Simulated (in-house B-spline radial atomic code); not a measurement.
**Po⁵⁵⁺: excited configurations in jj coupling**

Wanted: excitation energies of Po⁵⁵⁺ as differences of total energies (ΔSCF).

Program: in-house B-spline radial atomic code version 1. Level of theory: Dirac-Hartree-Fock, average of configuration, Fermi nucleus, basis-set limit. These are calculated values, not measurements, unless marked.

## (1) The atom as given

```
element       : polonium (Z = 84)
charge        : +55
electrons     : 29
configuration : 1s2 2s2 2p6 3s2 3p6 3d10 4s1
Hamiltonian   : Dirac-Coulomb
nucleus       : Fermi, rms radius 5.563 fm
```

Settings of the run:

```ini
Z = 84
electrons = 29.0
configuration = 1s2 2s2 2p6 3s2 3p6 3d10 4s1
hamiltonian = dirac
method = hf
spin_polarised = False
nucleus = fermi
rms_radius = 5.5628
mass_number = 209
atomic_mass = 208.982430361
speed_of_light = 137.035999084
```

The reference is known from an earlier run: -19823.019626 hartree in all. Up to eight levels, counted from the top:

```tsv
orbital	occupation	energy (eV)	<r> (bohr)
2p1/2	2	-19529.3	0.05285
2p3/2	4	-17056.4	0.06192
3s1/2	2	-7176.98	0.1646
3p1/2	2	-6879.09	0.1553
3p3/2	4	-6290.32	0.1703
3d3/2	4	-5828.78	0.1474
3d5/2	6	-5703.79	0.1520
4s1/2	1	-3529.87	0.3255
```

## (2) Configuration 1s2 2s2 2p6 3s2 3p6 3d-4 3d+5 4s1 8f-1

In configurations, a minus sign after the shell means j = l − 1/2 and a plus sign j = l + 1/2; the count of electrons follows.

The settings differ from step 1 so:

```diff
@@ -2,3 +2,3 @@
 electrons = 29.0
-configuration = 1s2 2s2 2p6 3s2 3p6 3d10 4s1
+configuration = 1s2 2s2 2p6 3s2 3p6 3d-4 3d+5 4s1 8f-1
 hamiltonian = dirac
```

From the run's result record (rounded, not every field):

```text
{
  "status": "converged",
  "iterations": 8,
  "energy [hartree]": {"total": -19638.7541484, "kinetic": 23399.3674969, "nuclear": -45968.8430657, "coulomb": 3199.08532898, "exact_exchange": -268.36390858},
  "breit [hartree]": {"gaunt": 28.02613, "retardation": -2.844844, "frequency_dependence": -0.613239},
  "qed [hartree]": {"self_energy": 23.00753, "uehling": -5.052216, "wichmann_kroll": 0.2401857},
  "total_with_corrections [hartree]": -19595.9577604,
  "orbitals [hartree, bohr; first row names the columns]": [
    ["name", "occ", "eps", "<r>"],
    ["1s1/2", 2.0, -3568.7124, 0.015536],
    ["2s1/2", 2.0, -748.4119, 0.064454],
    ["2p1/2", 2.0, -723.69867, 0.052825],
    ["2p3/2", 4.0, -632.59219, 0.06186],
    ["3s1/2", 2.0, -268.02542, 0.16398],
    ["3p1/2", 2.0, -257.32248, 0.15456],
    ["3p3/2", 4.0, -235.24369, 0.16949],
    ["3d3/2", 4.0, -218.94465, 0.14643],
    ["3d5/2", 5.0, -214.22666, 0.15099],
    ["4s1/2", 1.0, -132.24218, 0.32292],
    ["8f5/2", 1.0, -25.193419, 1.5584]
  ],
  "sum_r [bohr^k]": {"-1": 547.319, "1": 5.050072, "2": 3.373953},
  "energy_minus_base [hartree]": 184.265478,
  "energy_minus_base_with_corrections [hartree]": 184.08579
}
```

Wall time 0.55 s (1 thread, shared host).

energy_minus_base is the energy less that of the reference run.

## (3) Run with 1s2 2s2 2p6 3s2 3p-2 3p+3 3d10 4s1 8s1

The settings differ from step 2 so:

```diff
@@ -2,3 +2,3 @@
 electrons = 29.0
-configuration = 1s2 2s2 2p6 3s2 3p6 3d-4 3d+5 4s1 8f-1
+configuration = 1s2 2s2 2p6 3s2 3p-2 3p+3 3d10 4s1 8s1
 hamiltonian = dirac
```

Results of the run:

```text
{
  "status": "converged",
  "iterations": 10,
  "energy [hartree]": {"total": -19620.022873, "kinetic": 23371.6187111, "nuclear": -45931.759049, "coulomb": 3207.73125982, "exact_exchange": -267.613794909},
  "breit [hartree]": {"gaunt": 27.84934, "retardation": -2.813401, "frequency_dependence": -0.5855225},
  "qed [hartree]": {"self_energy": 22.97734, "uehling": -5.054533, "wichmann_kroll": 0.2402662},
  "total_with_corrections [hartree]": -19577.3766558,
  "orbitals [hartree, bohr; first row names the columns]": [
    ["name", "occ", "eps", "<r>"],
    ["1s1/2", 2.0, -3568.9644, 0.015535],
    ["2s1/2", 2.0, -747.97574, 0.064448],
    ["2p1/2", 2.0, -723.34686, 0.052807],
    ["2p3/2", 4.0, -632.15789, 0.06192],
    ["3s1/2", 2.0, -267.44564, 0.16409],
    ["3p1/2", 2.0, -256.94257, 0.15467],
    ["3p3/2", 3.0, -235.19111, 0.16951],
    ["3d3/2", 4.0, -218.50479, 0.14661],
    ["3d5/2", 6.0, -213.6866, 0.15114],
    ["4s1/2", 1.0, -131.99939, 0.32364],
    ["8s1/2", 1.0, -28.211976, 1.4969]
  ],
  "sum_r [bohr^k]": {"-1": 546.8775, "1": 4.973119, "2": 3.129946},
  "energy_minus_base [hartree]": 202.996753,
  "energy_minus_base_with_corrections [hartree]": 202.666894
}
```

It took 0.63 s on 1 thread, shared host.

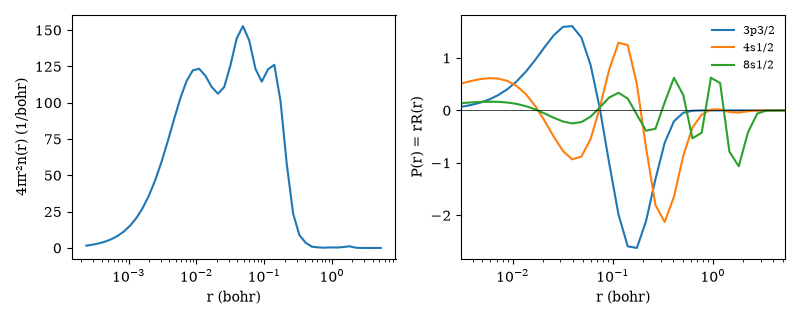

Radial density (left) and the radial functions of 3p3/2, 4s1/2, 8s1/2 (right).

Clear maxima of the radial density (full grid of the record): 0.011, 0.049, 0.14, 0.95, 1.8 bohr.

## (4) Configuration 1s2 2s2 2p6 3s2 3p6 3d-4 3d+5 4s1 6g-1

The settings differ from step 3 so:

```diff
@@ -2,3 +2,3 @@
 electrons = 29.0
-configuration = 1s2 2s2 2p6 3s2 3p-2 3p+3 3d10 4s1 8s1
+configuration = 1s2 2s2 2p6 3s2 3p6 3d-4 3d+5 4s1 6g-1
 hamiltonian = dirac
```

Results of the run:

```text
{
  "status": "converged",
  "iterations": 8,
  "energy [hartree]": {"total": -19657.5461595, "kinetic": 23418.1677937, "nuclear": -46025.6826471, "coulomb": 3218.30776982, "exact_exchange": -268.33907591},
  "breit [hartree]": {"gaunt": 28.02391, "retardation": -2.844277, "frequency_dependence": -0.6132552},
  "qed [hartree]": {"self_energy": 23.00746, "uehling": -5.052202, "wichmann_kroll": 0.2401851},
  "total_with_corrections [hartree]": -19614.7514388,
  "orbitals [hartree, bohr; first row names the columns]": [
    ["name", "occ", "eps", "<r>"],
    ["1s1/2", 2.0, -3568.0356, 0.015536],
    ["2s1/2", 2.0, -747.73407, 0.064453],
    ["2p1/2", 2.0, -723.02107, 0.052825],
    ["2p3/2", 4.0, -631.91467, 0.061859],
    ["3s1/2", 2.0, -267.32872, 0.16398],
    ["3p1/2", 2.0, -256.62625, 0.15456],
    ["3p3/2", 4.0, -234.54719, 0.16949],
    ["3d3/2", 4.0, -218.24892, 0.14643],
    ["3d5/2", 5.0, -213.53471, 0.15099],
    ["4s1/2", 1.0, -131.58385, 0.32307],
    ["6g7/2", 1.0, -43.985507, 0.77355]
  ],
  "sum_r [bohr^k]": {"-1": 547.9956, "1": 4.265375, "2": 1.311198},
  "energy_minus_base [hartree]": 165.473467,
  "energy_minus_base_with_corrections [hartree]": 165.292111
}
```

Wall time 0.5 s (1 thread, shared host).

## (5) Run with 1s2 2s2 2p6 3s2 3p-2 3p+3 3d10 4s1 6d+1

The settings differ from step 4 so:

```diff
@@ -2,3 +2,3 @@
 electrons = 29.0
-configuration = 1s2 2s2 2p6 3s2 3p6 3d-4 3d+5 4s1 6g-1
+configuration = 1s2 2s2 2p6 3s2 3p-2 3p+3 3d10 4s1 6d+1
 hamiltonian = dirac
```

Results of the run:

```text
{
  "status": "converged",
  "iterations": 8,
  "energy [hartree]": {"total": -19638.8333214, "kinetic": 23388.0721903, "nuclear": -45985.4448415, "coulomb": 3226.27537523, "exact_exchange": -267.736045499},
  "breit [hartree]": {"gaunt": 27.85433, "retardation": -2.816099, "frequency_dependence": -0.585811},
  "qed [hartree]": {"self_energy": 22.96582, "uehling": -5.051877, "wichmann_kroll": 0.2401453},
  "total_with_corrections [hartree]": -19596.1940721,
  "orbitals [hartree, bohr; first row names the columns]": [
    ["name", "occ", "eps", "<r>"],
    ["1s1/2", 2.0, -3568.2685, 0.015535],
    ["2s1/2", 2.0, -747.27071, 0.064451],
    ["2p1/2", 2.0, -722.63643, 0.052808],
    ["2p3/2", 4.0, -631.46198, 0.061922],
    ["3s1/2", 2.0, -266.80768, 0.16412],
    ["3p1/2", 2.0, -256.30128, 0.1547],
    ["3p3/2", 3.0, -234.56289, 0.16955],
    ["3d3/2", 4.0, -217.85527, 0.14665],
    ["3d5/2", 6.0, -213.04977, 0.15117],
    ["4s1/2", 1.0, -131.60279, 0.32325],
    ["6d5/2", 1.0, -46.8658, 0.8435]
  ],
  "sum_r [bohr^k]": {"-1": 547.5166, "1": 4.319954, "2": 1.433362},
  "energy_minus_base [hartree]": 184.186305,
  "energy_minus_base_with_corrections [hartree]": 183.849478
}
```

Run time: 0.45 s. Hardware: 1 thread, shared host.

## (6) Run with 1s2 2s2 2p6 3s2 3p6 3d-3 3d+6 4s1 6d+1

The settings differ from step 5 so:

```diff
@@ -2,3 +2,3 @@
 electrons = 29.0
-configuration = 1s2 2s2 2p6 3s2 3p-2 3p+3 3d10 4s1 6d+1
+configuration = 1s2 2s2 2p6 3s2 3p6 3d-3 3d+6 4s1 6d+1
 hamiltonian = dirac
```

Results of the run:

```text
{
  "status": "converged",
  "iterations": 8,
  "energy [hartree]": {"total": -19655.8775682, "kinetic": 23407.2857857, "nuclear": -46009.1314668, "coulomb": 3214.26286189, "exact_exchange": -268.294749056},
  "breit [hartree]": {"gaunt": 27.96079, "retardation": -2.848008, "frequency_dependence": -0.6165198},
  "qed [hartree]": {"self_energy": 23.01977, "uehling": -5.052251, "wichmann_kroll": 0.240187},
  "total_with_corrections [hartree]": -19613.1407263,
  "orbitals [hartree, bohr; first row names the columns]": [
    ["name", "occ", "eps", "<r>"],
    ["1s1/2", 2.0, -3568.233, 0.015536],
    ["2s1/2", 2.0, -747.89786, 0.064451],
    ["2p1/2", 2.0, -722.95856, 0.0528],
    ["2p3/2", 4.0, -632.23047, 0.061871],
    ["3s1/2", 2.0, -267.45926, 0.16398],
    ["3p1/2", 2.0, -256.36149, 0.15463],
    ["3p3/2", 4.0, -234.84726, 0.16944],
    ["3d3/2", 3.0, -218.29904, 0.14644],
    ["3d5/2", 6.0, -213.71346, 0.15097],
    ["4s1/2", 1.0, -131.70538, 0.32302],
    ["6d5/2", 1.0, -46.895038, 0.84297]
  ],
  "sum_r [bohr^k]": {"-1": 547.7986, "1": 4.339163, "2": 1.439356},
  "energy_minus_base [hartree]": 167.142058,
  "energy_minus_base_with_corrections [hartree]": 166.902824
}
```

Wall time 0.44 s (1 thread, shared host).

## (7) The excitation energies

| net move | configuration | energy above the reference (eV) | with Breit, QED, recoil (eV) | largest <r> (bohr) |
| --- | --- | --- | --- | --- |
| 3d5/2 → 6g7/2 | 1s2 2s2 2p6 3s2 3p6 3d-4 3d+5 4s1 6g-1 | 4502.76 | 4497.83 | 0.774 |
| 3d3/2 → 6d5/2 | 1s2 2s2 2p6 3s2 3p6 3d-3 3d+6 4s1 6d+1 | 4548.17 | 4541.66 | 0.843 |
| 3p3/2 → 6d5/2 | 1s2 2s2 2p6 3s2 3p-2 3p+3 3d10 4s1 6d+1 | 5011.96 | 5002.80 | 0.843 |
| 3d5/2 → 8f5/2 | 1s2 2s2 2p6 3s2 3p6 3d-4 3d+5 4s1 8f-1 | 5014.12 | 5009.23 | 1.56 |
| 3p3/2 → 8s | 1s2 2s2 2p6 3s2 3p-2 3p+3 3d10 4s1 8s1 | 5523.82 | 5514.85 | 1.50 |

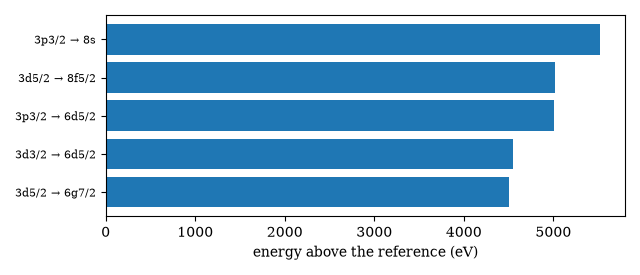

Energy of each configuration above the reference.

**Reading.** The lowest of them is 3d5/2 → 6g7/2 at 4502.76 eV and the highest 3p3/2 → 8s at 5523.82 eV. Koopmans' estimate of the ionisation threshold is 3529.87 eV; 5 configurations exceed it by over 2 % and could autoionise. Two partly filled shells share a symmetry and can mix in the average, which may lower the energy, for: 3p3/2 → 8s. These are averages over configurations, without correlation, not spectroscopic levels.
